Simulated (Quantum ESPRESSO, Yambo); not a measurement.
# Quasiparticle gap of InSe (GaSe-type monolayer) in Yambo, part 3 of 3

How does a plane-wave GW calculation on InSe (GaSe-type monolayer) run from the first input to the gap?

Quantum ESPRESSO 7.5 and Yambo 5.3.0; PBE and many-body steps on it, plane waves. Known limits of the many-body steps: not at the basis limit; no spin-orbit coupling.

So far. Step 3 (Bands along the symmetry lines): The gap is 1.386 eV, −0.008 eV from the run before at this level. Step 4 (Empty states on the mesh, 6×6×1 mesh, 123 bands): On this mesh the gap is 1.392 eV.

### Step 6. Screening and self-energy, 6×6×1 mesh, 123 bands, screening to 88.4 eV

Now the one-shot GW correction: screening in the RPA, then the self-energy of the levels asked for.

This step: G0W0 on PBE, plane waves, norm-conserving pseudopotentials.

The input, gw1.in:

```
HF_and_locXC
gw0
dyson
ppa
em1d
rim_cut
rim_w
RandQpts= 3000000
RandGvec= 100 RL
CUTGeo= "slab z"
RandGvecW= 9 RL
EXXRLvcs= 104 Ry
VXCRLvcs= 416 Ry
Chimod= "HARTREE"
% BndsRnXp
 1 | 123 |
%
NGsBlkXp= 6.5 Ry
% LongDrXp
 1 | 1 | 0 |
%
% GbndRnge
 1 | 123 |
%
DysSolver= "n"
ExtendOut
PPAPntXp= 27.21138 eV
% QPkrange
 2 | 2 | 44 | 47 |
 1 | 1 | 44 | 47 |
%
```

Launch:

```
$ OMP_NUM_THREADS=2 mpirun -n 4 yambo -F gw1.in -J gw1 -C gw1 > gw1.log
```

The program printed:

```text
 Yambo, version 5.3.0

 [02] CORE Variables Setup
 =========================

  [... cell, symmetries and grids as in the set-up ...]

  [02.05] Energies & Occupations
  ==============================

  [X] === General ===
  [X] Electronic Temperature                        :  0.000000  0.000000 [eV K]
  [X] Bosonic    Temperature                        :  0.000000  0.000000 [eV K]
  [X] Finite Temperature mode                       : no
  [X] El. density                                   :  0.32727E+24 [cm-3]
  [X] Fermi Level                                   :  0.099045 [eV]

  [X] === Gaps and Widths ===
  [X] Conduction Band Min                           :  1.391947 [eV]
  [X] Valence Band Max                              :  0.000000 [eV]
  [X] Filled Bands                                  :   45
  [X] Empty Bands                                   :   46  123
  [X] Direct Gap                                    :  1.457288 [eV]
  [X] Direct Gap localized at k                     :  1
  [X] Indirect Gap                                  :  1.391947 [eV]
  [X] Indirect Gap between kpts                     :  2  1
  [X] Last valence band width                       :  1.072218 [eV]
  [X] 1st conduction band width                     :  1.446375 [eV]

 [03] Transferred momenta grid and indexing
 ==========================================

 IBZ Q-points                                      :   7
 BZ  Q-points                                      :   36

 K/Q-points units:
 rlu = crystal or reduced units; cc = cartesian coordinates; iku = interal k-units

 Q [1]          [rlu]:  0.000000  0.000000  0.000000
 Q [2]          [rlu]: -0.10595E-16  0.16667       0.0000
 Q [3]          [rlu]: -0.21190E-16  0.33333       0.0000
 Q [4]          [rlu]:  0.31785E-16 -0.50000       0.0000
 Q [5]          [rlu]:  0.166667  0.166667  0.000000
 Q [6]          [rlu]:  0.166667  0.333333  0.000000
 Q [7]          [rlu]:  0.333333  0.333333  0.000000

 [04] Coloumb potential Random Integration (RIM)
 ===============================================

 Performing RIM of v_slab

  [04.01] RIM initialization
  ==========================

  * Diagonal components only detected *

  8 x (sBL volume)        :  0.029703 [a.u.]
  sBZ random points       :  3000000
  Points outside the sBZ  :  24001124
  RL volume               :  0.133662 [a.u.]
  Integrated volume       :  0.133655 [a.u.]

  [04.02] RIM integrals
  =====================

  Gamma point sphere radius             :  0.036752 [a.u.]
  Points outside the sphere             :  2398760
  [Int_sBZ(q=0) 1/q^2]*(Vol_sBZ)^(-1/3) =:  7.586785
                                 should be <:  7.795600

  Summary of Coulomb integrals for non-metallic bands |Q|[au] RIM/Bare

  Q [1] 0.100000E-4 0.973214 * Q [2] 0.156521 1.047072
  Q [5] 0.271103 1.036765 * Q [3] 0.313042 1.030425
  Q [6] 0.414116 1.019239 * Q [4] 0.469563 1.015575
  Q [7] 0.542205 1.011470
  Non-periodic chartesian directions : none
  Optical renormalization            :  35.90480 [au]
  Polarizability dimension           : length

 [05] Coloumb potential CutOffslab
 =================================

 Cut directionsZ
 Slab Cutoff:Z
 Symmetry test passed : yes

 [06] Dipoles
 ============

  [06.01] Setup: observables and procedures
  =========================================

  [WARNING] [x,Vnl] slows the Dipoles computation. To neglect it rename the ns.kb_pp file

 [07] Dynamic Dielectric Matrix (PPA)
 ====================================

 [WR./gw1//ndb.pp]---------------------------------------------------------------
  Brillouin Zone Q/K grids (IBZ/BZ)                :    7   36    7   36
  RL vectors                                       :   38697 [WF]
  Coulomb cutoff potential                         : slab z
  Electronic Temperature                           :  0.000000 [K]
  Bosonic    Temperature                           :  0.000000 [K]
  PPA    diel. fun.  energies                      : Perdew, Burke & Ernzerhof(X)+Perdew, Burke & Ernzerhof(C)
  wavefunctions                                    : Perdew, Burke & Ernzerhof(X)+Perdew, Burke & Ernzerhof(C)
  Global Gauge                                     : length
  X matrix size                                    :   407
  X band range                                     :    1  123
  X e/h energy range                               : -1.000000 -1.000000 [eV]
  X Time ordering                                  : R
  X Hxc Kernel                                     : HARTREE
  X Drude frequency                                :  0.000000  0.000000
  X poles                                          :  100.0000 [o/o]
  RL vectors in the sum                            :   38697
  [r,Vnl] included                                 : yes
  Field direction                                  :  0.707107E-5  0.707107E-5   0.00000
  BZ energy Double Grid                            : no
  BZ energy DbGd points                            : 0
  BZ Q point size factor                           : -1.000000
  X Optical Averaged directions                    : none

 [08] Local Exchange-Correlation + Non-Local Fock
 ================================================

 [VXC] Plane waves :  265847
 [EXS] Plane waves :   33345

 QP @ state[ 1 ] K range:  1  2
 QP @ state[ 1 ] b range:   44   47

 [xc] Functional : Perdew, Burke & Ernzerhof(X)+Perdew, Burke & Ernzerhof(C)
 [xc] LIBXC used to calculate xc functional
  PP Number of Atomic Species                      :  2
  NLCC RL compoments                               :  265847
  PP Number of Atomic Species                      :  2
  NLCC RL compoments                               :  265847

 [xc] E_xc :  -83.40820 [Ha]
      E_xc :  -166.8164 [Ry]

  Local XC kind (lXC) : Perdew, Burke & Ernzerhof(X)+Perdew, Burke & Ernzerhof(C)
  Non-Local XC kind (nlXC) : Hartree-Fock

  Corrections @ K [1] :  [eV]
 <44|nlXC|44> = -16.75753  0.18128E-17 <44|lXC|44> = -14.50830  0.37763E-15
 <45|nlXC|45> = -14.45576  0.10244E-16 <45|lXC|45> = -12.50034  0.000000
 <46|nlXC|46> = -9.127107  0.92389E-18 <46|lXC|46> = -12.19306  0.000000
 <47|nlXC|47> = -7.316414 -0.30739E-17 <47|lXC|47> = -11.04275  0.000000

  Corrections @ K [2] :  [eV]
 <44|nlXC|44> = -16.58252 -0.11020E-16 <44|lXC|44> = -14.22596  0.18882E-15
 <45|nlXC|45> = -14.69880  0.90979E-18 <45|lXC|45> = -12.75099 -0.35403E-16
 <46|nlXC|46> = -9.750457 -0.15293E-17 <46|lXC|46> = -13.22549  0.000000
 <47|nlXC|47> = -6.725367  0.11165E-17 <47|lXC|47> = -10.66267  0.000000

 [09] Dyson equation: Newton solver
 ==================================

  [09.01] RIM-W interpolation
  ===========================

  [WARNING] RIM-W works only for 2D semiconductors with slab cutoff
  Found compatible q grid: 2D
  q_min[ 1 ]:  0.16667      0.96930E-12   0.0000     [rlu]
   0.166667  0.083333  0.000000 [iku]
  q_min[ 2 ]:  0.10595E-16  0.16667       0.0000     [rlu]
   0.94150E-11  0.16667       0.0000     [iku]
  G-vectors :   9
  G-vectors loaded:   63
  Number of interpolated frequencies:  2

  Evaluating coefficients q = 0
  Evaluating coefficients q = 0

  [09.02] RIM-W integrals
  =======================

  8 x (sBL volume)        :  0.029703 [a.u.]
  sBZ random points       :  3000000
  Points outside the sBZ  :  24001124
  RL volume               :  0.133662 [a.u.]
  Integrated volume       :  0.133655 [a.u.]

  [09.03] RIM integrals
  =====================

  Comparison between head Wc = W - v averages: < Wc > [au] RIM-W/RIM

   < -Wc [Q = 1] > 0.274951E-1 0.324913E-4 * < -Wc [Q = 2] > 0.004405 0.004246
   < -Wc [Q = 3] > 0.828268E-3 0.814194E-3 * < -Wc [Q = 4] > 0.289120E-3 0.286246E-3
   < -Wc [Q = 5] > 0.001195 0.001172 * < -Wc [Q = 6] > 0.408675E-3 0.405116E-3
   < -Wc [Q = 7] > 0.199904E-3 0.198987E-3

  Comparison between head Wc = W - v averages: < Wc > [au] RIM-W/RIM

   < -Wc [G = 1,G`=0] > 0.274951E-1 0.324913E-4 * < -Wc [G = 2,G`=0] >-0.001768 0.000000
   < -Wc [G = 3,G`=0] >-0.001768 0.000000 * < -Wc [G = 4,G`=0] >-0.798130E-4  0.00000
   < -Wc [G = 5,G`=0] >-0.798130E-4  0.00000 * < -Wc [G = 6,G`=0] > 0.180376E-3  0.00000
   < -Wc [G = 7,G`=0] > 0.180376E-3  0.00000 * < -Wc [G = 8,G`=0] >-0.138794E-4  0.00000
   < -Wc [G = 9,G`=0] >-0.138794E-4  0.00000

 [10] G0W0 (W PPA)
 =================

 [  GW  ] Bands range     :    1  123
 [GW/PPA] G damping       :  0.100000 [eV]

 QP @ state[ 1 ] K range:  1  2
 QP @ state[ 1 ] b range:   44   47

  Sc/G bands                                       :    1  123
  Sc/G damping                                     :  0.100000 ev
  Sc bands terminator                              : no
  Sx RL components                                 :   33345

  QP @ state[ 1 ] K range                          :  1  2
  QP @ state[ 1 ] b range                          :   44   47
  GF energies kind                                 : Perdew, Burke & Ernzerhof(X)+Perdew, Burke & Ernzerhof(C)
  GF WF`s kind                                     : Perdew, Burke & Ernzerhof(X)+Perdew, Burke & Ernzerhof(C)
  Xs energies kind                                 : Perdew, Burke & Ernzerhof(X)+Perdew, Burke & Ernzerhof(C)
  Xs WF`s kind                                     : Perdew, Burke & Ernzerhof(X)+Perdew, Burke & Ernzerhof(C)

 [14] Game Over & Game summary
```

Numbers from this step:

| Item | Value |
| --- | --- |
| G0W0 gap on the points computed | 2.729 eV |
| starting gap on the mesh | 1.392 eV |
| k of the valence top | 0, 0.1667, 0 |
| k of the conduction bottom | 0, 0, 0 |
| least direct G0W0 gap on the computed points | 2.816 eV |
| Z at the valence top | 0.7725 |
| Z at the conduction bottom | 0.7875 |

The gap on the mesh goes from 1.39 eV to 2.73 eV, a correction of +1.34 eV.

Limits: finite bands, cutoff and mesh; no spin-orbit coupling. v1 is the top filled band, c1 the lowest empty one. The levels before and after the correction (eV, zero at the valence-band top of each column):

```csv
,conduction bottom,valence top
Kohn-Sham,1.39,0.00
G0W0,2.73,0.00
```

|  | level | energy (eV) |
| --- | --- | --- |
| Kohn-Sham | Γ v2 | -0.524 |
| Kohn-Sham | Γ v1 | -0.065 |
| Kohn-Sham | Γ c1 | 1.392 |
| Kohn-Sham | Γ c2 | 2.607 |
| Kohn-Sham | (0 0.167 0) v2 | -0.782 |
| Kohn-Sham | (0 0.167 0) v1 | 0.000 |
| Kohn-Sham | (0 0.167 0) c1 | 2.303 |
| Kohn-Sham | (0 0.167 0) c2 | 3.313 |
| G0W0 | Γ v2 | -0.371 |
| G0W0 | Γ v1 | -0.087 |
| G0W0 | Γ c1 | 2.729 |
| G0W0 | Γ c2 | 3.889 |
| G0W0 | (0 0.167 0) v2 | -0.675 |
| G0W0 | (0 0.167 0) v1 | 0.000 |
| G0W0 | (0 0.167 0) c1 | 3.846 |
| G0W0 | (0 0.167 0) c2 | 4.609 |

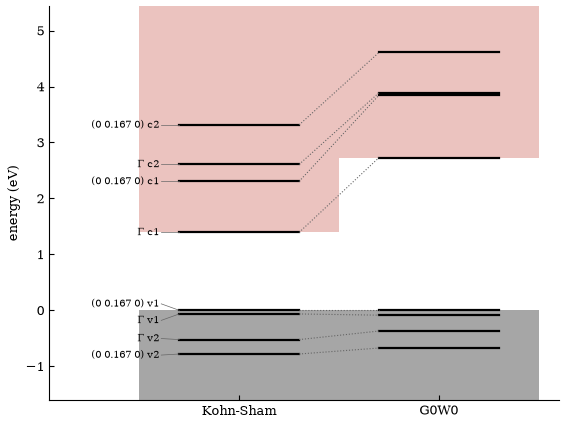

Levels before and after the correction. Shaded: valence and conduction bands.

### Step 7. Where the time went

Times are wall times on the hardware named with each run, good to a factor of about two.

| step | time | memory (GiB) |
| --- | --- | --- |
| ground state | 1.8 min | 2.9 |
| bands along the symmetry lines | 47 s | 2.5 |
| empty states on the mesh | 59 s | 2.1 |

### Step 8. What came out

| Quantity | Value |
| --- | --- |
| PBE gap | 1.39 eV, indirect |
| G0W0 gap on the mesh | 2.73 eV |
| GW settings | 6×6×1 mesh, 123 bands, screening to 88.4 eV, Godby-Needs plasmon pole |
| known limits | not at the basis limit; no spin-orbit coupling |

**Reading.** G0W0 moves the gap on the mesh from 1.39 eV to 2.73 eV (+1.34 eV), with Z of 0.77 and 0.79 at the edges. Only 2 of the mesh's irreducible points were corrected, so a valley elsewhere could overtake. The dearest step here is «screening and self-energy». Against experiment, by G0W0@PBE: the direct gap of 2.82 eV lies −0.02 eV from the measured 2.84 ± 0.05 eV (exciton, 300 K, 2019). An exciton line or allowed optical edge lies below the quasiparticle gap by the binding energy; a forbidden edge can push the onset above it. The computed sheet is free-standing; a substrate or cover screens it further and lowers both gap and binding, while the exciton line moves little. The calculation has static nuclei and no excitons; a measured gap holds zero-point and thermal motion, which mostly lowers it. Bands and cutoff are finite, so the gap is not at the basis limit. The miss can reach some tenths of an eV and take either sign; the mesh is an error of its own. In the G0W0 run levels were corrected at 2 k points alone, so a gap called «on the mesh» is the least over those, and an edge elsewhere would be missed. The many-body steps are scalar-relativistic: spin-orbit coupling is not in them.

[Paths, hosts, dates, memory and timing lines, banners, echoed tables and standing remarks are left out of the program output.]

[Logs are printed without paths, hosts, clocks, repeated set-up lines and the standing remarks that a program may print on its own settings, such as how far it seeks lower states.]

[Runs of the session that timed out or met a known fault of the program may be left out.]

[Hosts, paths, dates, database ids (printed as entryN), source tags and the programs' standing remarks are cut or masked in the printed files.]
